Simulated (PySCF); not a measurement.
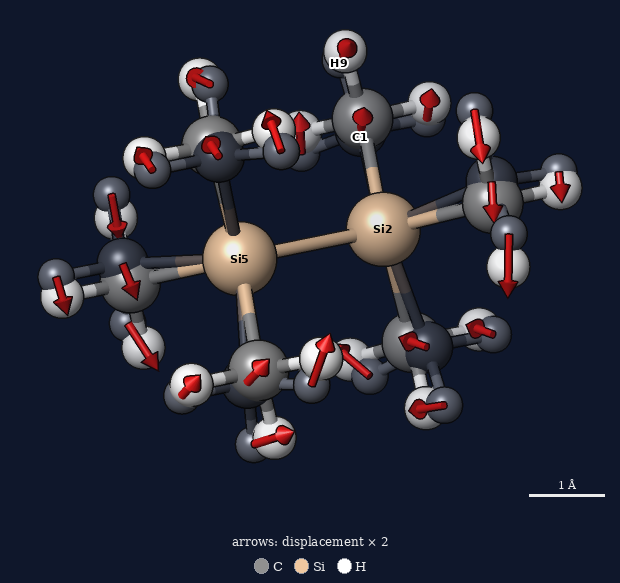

A relaxation of C6H18Si2. The starting structure is drawn faded, the final one solid; red arrows show the displacements, 2 times their true length. The two geometries are superimposed by the best rigid fit.

The picture is a ball-and-stick view, seen at a tilt.

The start comes from GFN2-xTB.

Method: PBE0-D3(BJ)/def2-SVP geometry optimisation, gas phase in PySCF 2.14.0, density-fitted response routines. 

Question: Atoms of which element are displaced furthest, and by how much?

Answer: Hydrogen: up to 0.45 Å, against 0.29 Å for carbon.

Question: What happened in the run?

Answer: The atom that moves furthest after the best rigid fit is an H atom (0.45 Å). By element the largest moves are H 0.45 Å, C 0.29 Å, Si 0.01 Å. Some distances before and after: C–Si 1.915 → 1.891 Å, C–H 1.087 → 1.102 Å. Among the angles between lasting bonds that change: C–Si–C 106.8° → 109.1°. The energy falls by 3.55 kcal/mol in 9 geometry steps. Largest force component: 0.99 eV/Å at the start, 0.0096 eV/Å at the end. The forces were under the threshold at step 3 (counted from 0), but the run went on from there.

The PBE0-D3(BJ)/def2-SVP geometry optimisation behind this (26 atoms in its input) needed 4.4 min of wall time on one thread (processor not recorded).
